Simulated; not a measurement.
## Single-point calculation of Ir

The run: single-point calculation of Ir (1 atom in the cell). Method and program: DFT, LDA, plane waves, norm-conserving potentials, spin-orbit coupling.

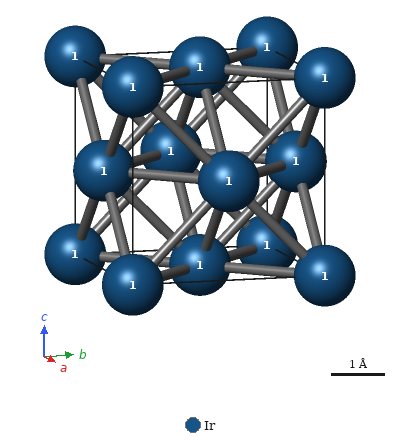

The structure as given in the input (ball-and-stick view of the cell 4 times as large as that of the calculation, set on its symmetry axes, seen slightly off an axis; atoms are numbered from 1 in the order of the input). An atom can appear more than once, as a periodic image. Near neighbours in the periodic cell (some may lie outside the picture): Ir has 12 Ir at 2.70 Å.

**Input**
```yaml
crystal:
  lattice:
    - [0.0, 1.905845341, 1.905845341]
    - [1.905845341, 0.0, 1.905845341]
    - [1.905845341, 1.905845341, 0.0]
  atoms:
    - { symbol: Ir, position: [0.0, 0.0, 0.0] }
kpoints:
  mp_grid: { grid: [17, 17, 17] }
  band_path:
    path:
      - [0.0, 0.0, 0.0]
      - [0.5, 0.0, 0.5]
      - [0.625, 0.25, 0.625]
      - [0.375, 0.375, 0.75]
      - [0.0, 0.0, 0.0]
      - [0.5, 0.5, 0.5]
      - [0.5, 0.25, 0.75]
      - [0.5, 0.0, 0.5]
    npoints: 8
scf:
  occupations: { method: fermi_dirac, width: 0.1 }
  max_iter: 60
hamiltonian:
  xc: lda
  pseudopotentials: { kind: nc }
output:
  forces: true
  stress: true
  eigenvalues: true
  populations: true
magnetization:
  spin_polarized: true
  spin_orbit: true
```

Launched with:
```bash
dft run input.yaml --threads 1 --pin off --max-ram 2048MiB --backend cpu --events-out ev --progress --plain --runs-dir out
```

**Log**
```
Error: 2 input errors — fix all and re-run
  1. inconsistent input (magnetization.spin_orbit, magnetization.noncollinear): true requires noncollinear: true — spin–orbit coupling acts on 2-spinor wavefunctions; set both flags
  2. inconsistent input (magnetization.spin_orbit, hamiltonian.pseudopotentials.kind): true requires a fully-relativistic hamiltonian.pseudopotentials.kind (nc_fr or paw_fr), or kind: all_electron without datasets and paw, which then solves Dirac's equation on LAPW. paw_fr resolves this project's PAW files (source: dft) by j as it reads them
```

**Outcome**

```csv
quantity,value
outcome,refused by the program
space group (tolerance 0.01 Å),Fm-3m (225)
hardware,"1 thread of Arm Neoverse V1, 112 GiB of memory available, shared host"
```

**What went wrong**

A setting was made wrong on purpose: spin-orbit coupling on scalar files (`magnetization` and `hamiltonian.pseudopotentials`). The program refused the input: “2 input errors — fix all and re-run 1. inconsistent input (magnetization.spin_orbit, magnetization.noncollinear): true requires noncollinear: true — spin–orbit coupling acts on 2-spinor wavefunctions; set both flags 2 …”

Timing: the run behind this lasted 0.02 s of wall time on one thread of Arm Neoverse V1. The machine was shared with other jobs. The program was a development build.
